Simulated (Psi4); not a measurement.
# SiO2 (silicon dioxide molecule): M06-L/pcseg-4 (density fitting, sweep point 5)

Aim: the vertical ionisation energy of SiO2 (silicon dioxide molecule) at M06-L/pcseg-4 (density fitting, sweep point 5), from 2 runs. 

The calculation is run with Psi4 1.11.

### Step 1. Starting point

SiO2: 3 atoms, total charge 0, spin state singlet. SMILES: `O=[Si]=O`. The shape is that of a PBE0-D4/def2-TZVP optimisation.

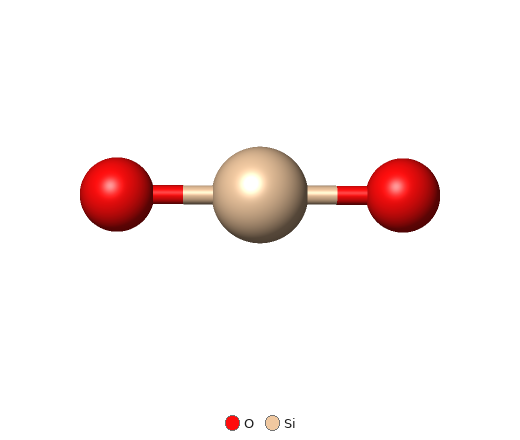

Viewed from a chosen angle; oxygen red, silicon light orange.

### Step 2. A single-point energy at M06-L/pcseg-4 (density fitting, sweep point 5)

The input, calc.inp:

```
memory 1.6 GB

molecule {
  O      1.31851861     2.32360724     0.98031432
  Si    -0.00001890     0.00000000     0.00000000
  O     -1.31851861    -2.32362614    -0.98031432
  units bohr
  symmetry c1
}

set globals {
  basis pcseg-4
  reference rks
  puream true
  scf_type df
  dft_radial_points 99
  dft_spherical_points 590
}

E, wfn = energy('m06-l', return_wfn=True)
print_variables()
```

On the command line:

```sh
$ psi4 calc.inp calc.out -n 1
```

calc.out:

```text
[...]
  Running in c1 symmetry.
[...]
  Nuclear repulsion =   89.956439058073471
[...]
  Multiplicity = 1
[...]
  Nalpha       = 15
  Nbeta        = 15
[...]
    Number of basis functions: 307
[...]
   @DF-RKS iter   1:  -439.48869943089278   -1.15655e-01   3.89288e-03 DIIS/ADIIS
[...]
   @DF-RKS iter  10:  -440.01335285395805   -6.56617e-08   5.13507e-08 DIIS
[...]
    Orbital Energies [Eh]
    ---------------------
    Doubly Occupied:
       1A    -65.847078     2A    -18.995957     3A    -18.995947
       4A     -5.301382     5A     -3.612049     6A     -3.612049
       7A     -3.600177     8A     -0.973403     9A     -0.949806
      10A     -0.435503    11A     -0.364341    12A     -0.349931
      13A     -0.349931    14A     -0.314488    15A     -0.314488
[...]
  @DF-RKS Final Energy:  -440.01335285395805
   => Energetics <=
    Nuclear Repulsion Energy =             89.9564390580734710
    One-Electron Energy =                -787.6222026138325418
    Two-Electron Energy =                 295.7927195230290636
    DFT Exchange-Correlation Energy =     -38.1403088212280039
    Empirical Dispersion Energy =           0.0000000000000000
    VV10 Nonlocal Energy =                  0.0000000000000000
    Total Energy =                       -440.0133528539580539
[...]
 Multipole Moments:
 ------------------------------------------------------------------------------------
     Multipole            Electronic (a.u.)      Nuclear  (a.u.)        Total (a.u.)
 ------------------------------------------------------------------------------------
 L = 1.  Multiply by 2.5417464519 to convert [e a0] to [Debye]
 Dipole X            :         -0.0000223           -0.0000001           -0.0000223
 Dipole Y            :         -0.0000004           -0.0000000           -0.0000004
 Dipole Z            :         -0.0000013           -0.0000000           -0.0000013
 Magnitude           :                                                    0.0000224
[...]
```

Wall time 1.9 min (1 thread of Intel Xeon at 2.70GHz, shared host); peak memory 1.4 GiB.

### Step 3. The doublet cation

The input, input.inp:

```
memory 1600 MB

molecule {
  1 2
  O      1.31851861     2.32360724     0.98031432
  Si    -0.00001890     0.00000000     0.00000000
  O     -1.31851861    -2.32362614    -0.98031432
  units au
  symmetry c1
}

set basis pcseg-4
set reference uks
set puream true
set scf_type df
set dft_radial_points 99
set dft_spherical_points 590
set maxiter 100

e, wfn = energy("m06-l", return_wfn=True)
```

On the command line:

```sh
$ psi4 -n 1 input.inp input.out
```

input.out:

```text
[...]
  Running in c1 symmetry.
[...]
  Nuclear repulsion =   89.956439058073471
[...]
  Multiplicity = 2
[...]
  Nalpha       = 15
  Nbeta        = 14
[...]
    Number of basis functions: 307
[...]
   @DF-UKS iter   1:  -439.31106626424275    6.19786e-02   2.65989e-03 DIIS/ADIIS
[...]
   @DF-UKS iter  10:  -439.56550223666233   -7.22559e-08   2.34948e-07 DIIS
[...]
   @S^2 Observed:                7.750334708E-01
[...]
    Orbital Energies [Eh]
    ---------------------
    Alpha Occupied:
       1A    -66.173683     2A    -19.340338     3A    -19.340328
       4A     -5.627051     5A     -3.937149     6A     -3.936428
       7A     -3.926858     8A     -1.316498     9A     -1.294609
      10A     -0.747234    11A     -0.690723    12A     -0.684230
      13A     -0.668596    14A     -0.659108    15A     -0.632557
    Alpha Virtual:
      16A     -0.427652    17A     -0.323911    18A     -0.310750
      19A     -0.121604    20A     -0.118970    21A     -0.104555
      22A     -0.104384    23A     -0.089887    24A     -0.089813
      25A     -0.038159    26A     -0.033957    27A     -0.031505
[...]
  @DF-UKS Final Energy:  -439.56550223666233
   => Energetics <=
    Nuclear Repulsion Energy =             89.9564390580734710
    One-Electron Energy =                -777.9185178743859979
    Two-Electron Energy =                 286.2069093785926270
    DFT Exchange-Correlation Energy =     -37.8103327989424116
    Empirical Dispersion Energy =           0.0000000000000000
    VV10 Nonlocal Energy =                  0.0000000000000000
    Total Energy =                       -439.5655022366623257
[...]
 Multipole Moments:
 ------------------------------------------------------------------------------------
     Multipole            Electronic (a.u.)      Nuclear  (a.u.)        Total (a.u.)
 ------------------------------------------------------------------------------------
 L = 1.  Multiply by 2.5417464519 to convert [e a0] to [Debye]
 Dipole X            :         -0.0000235           -0.0000001           -0.0000236
 Dipole Y            :         -0.0000002           -0.0000000           -0.0000002
 Dipole Z            :         -0.0000959           -0.0000000           -0.0000959
 Magnitude           :                                                    0.0000988
[...]
```

Wall time 2.7 min (1 thread of Intel Xeon at 2.70GHz, shared host); peak memory 1.4 GiB.

### Step 4. Results

At M06-L/pcseg-4 (density fitting, sweep point 5):

| quantity | value |
| --- | --- |
| singlet SiO2: total energy | -440.01335 Eh |
| singlet SiO2: dipole moment | 0.00 D |
| singlet SiO2: HOMO energy | -8.56 eV |
| singlet SiO2: LUMO energy | -3.97 eV |
| singlet SiO2: HOMO–LUMO gap | 4.59 eV |
| doublet cation: total energy | -439.56550 Eh |
| doublet cation: HOMO energy (highest over α and β) | -16.70 eV |
| doublet cation: LUMO energy (lowest over α and β) | -15.85 eV |
| doublet cation: ⟨S²⟩ | 0.775 |
| vertical ionisation energy (to the doublet cation) | 12.187 eV |

Removing an electron at fixed nuclei costs 12.19 eV (1176 kJ/mol). The negative HOMO energy of the first species, 8.56 eV, lies 3.63 eV below that difference.
